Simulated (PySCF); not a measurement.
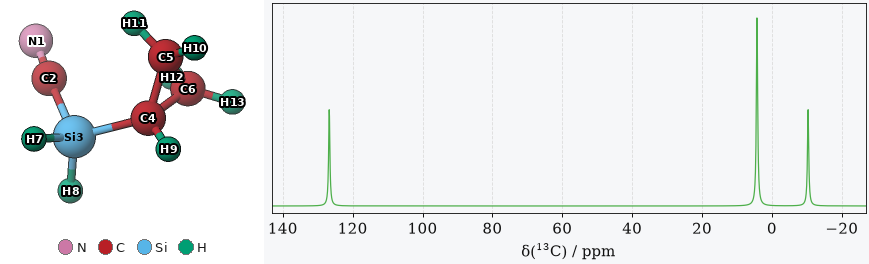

Spectrum and numbered structure of C₄H₇NSi (cyclopropyl cyanosilane), SMILES N#C[SiH2]C1CC1. GIAO shifts, PBE0/pcSseg-1 (IEF-PCM cyclohexane) with PySCF, at a PBE0-D3(BJ)/def2-SVP geometry (no frequency check), against TMS for ¹³C computed at the same level. fully decoupled, line heights follow the number of nuclei, widths are arbitrary (no quadrupolar broadening); values of one conformer, averaged over methyl-type rotors and exact or near symmetry; other conformers aren't averaged in.

Which ¹³C nuclei are the least shielded, and which the most?

Least shielded: C2 at 126.7 ppm. Most shielded: C4 at −10.4 ppm.

Cost: the PBE0/pcSseg-1 NMR shielding run behind this (13 atoms in its input) needed 25 s on one thread of Arm Neoverse N1, with a peak memory of 0.82 GiB. The host was shared, so the time is rough.
